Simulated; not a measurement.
# N on the C site in SiC: how the atoms around it move

N on the C site in SiC, a crystal with space group F4̄3m: charge state −1, in a supercell of 54 atoms whose total spin moment was set to 2 μB. The atoms were relaxed with r²SCAN.

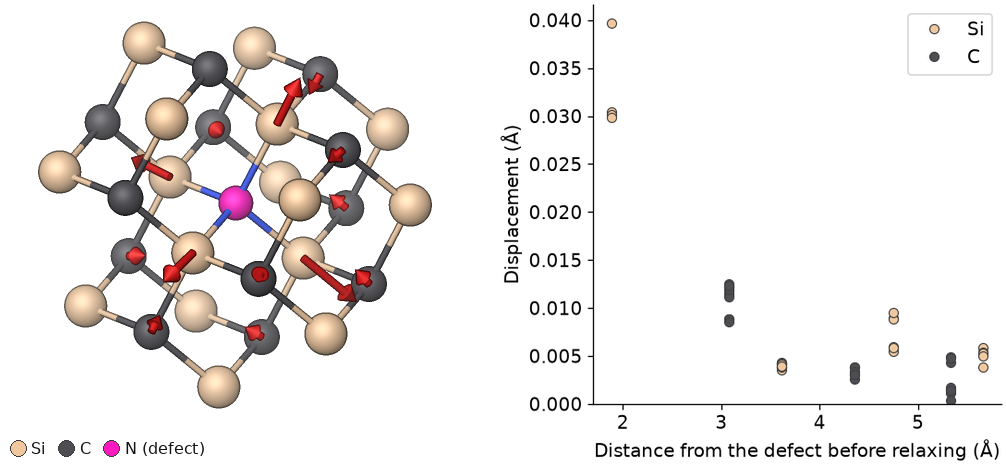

Left: the surroundings of the defect before relaxing, with arrows 38 times as long as the displacements. Right: how far each other atom moves.

The nearest neighbours of the N atom are four Si. Their distance from it grows from 1.89 to 1.92 Å on average. The largest displacement of another atom is 0.04 Å; beyond 4.6 Å, half the shortest distance between a defect and its periodic image, no atom moves by more than 0.01 Å.

Run time: 6.6 min on 4 threads of Intel Xeon Platinum 8259CL at 2.50GHz (Skylake/Cascade Lake), shared host (relaxation of atoms, r2SCAN, spin-polarised, Si27C26N, 54 atoms, charge -1, k-mesh 2×2×2, cutoff 500 eV).
